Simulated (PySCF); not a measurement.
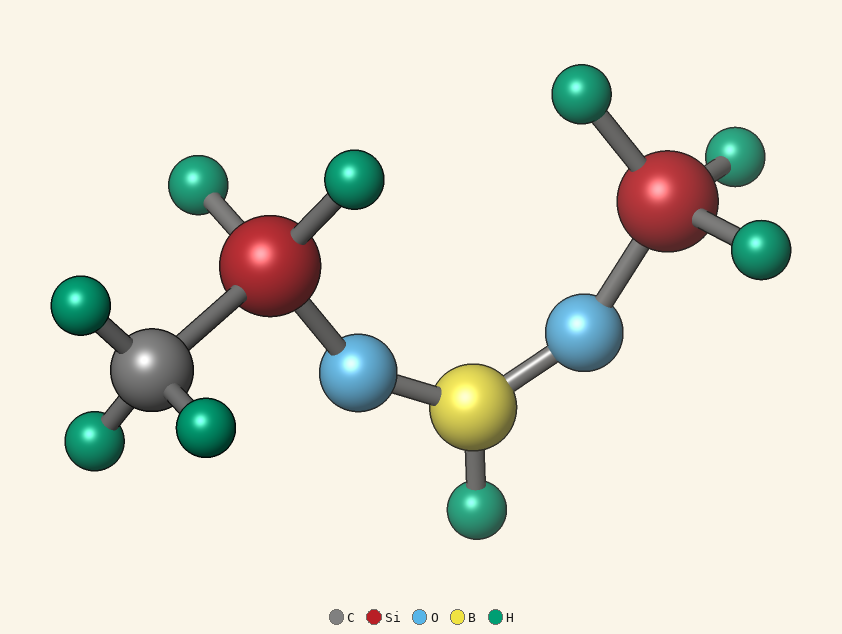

The computed structure is the end point of a GFN2-xTB optimisation. No frequency run is at hand to confirm it as a minimum. Level of theory: B3LYP/def2-SVPD, gas phase (PySCF 2.14.0). Excitations: vertical, linear response.

Estimate the lowest vertical singlet excitation.

Answer. 7.24 eV.

Give the dipole moment at this level.

Answer. 1.45 D.

Give the LUMO energy (Kohn–Sham orbital) at this level.

Answer. −0.21 eV.

Estimate the HOMO energy (Kohn–Sham orbital).

Answer. −8.37 eV.

The geometry is semi-empirical. Around B, Si such bond lengths and angles can be off by a tenth of an ångström or more and by several degrees, and values that hang on the shape move with them.

The TDDFT B3LYP/def2-SVPD run behind this (15 atoms in its input) needed 36 s of wall time on one thread of Arm Neoverse V1, with a peak memory of 0.84 GiB. The host was shared with other jobs, which can slow a run.
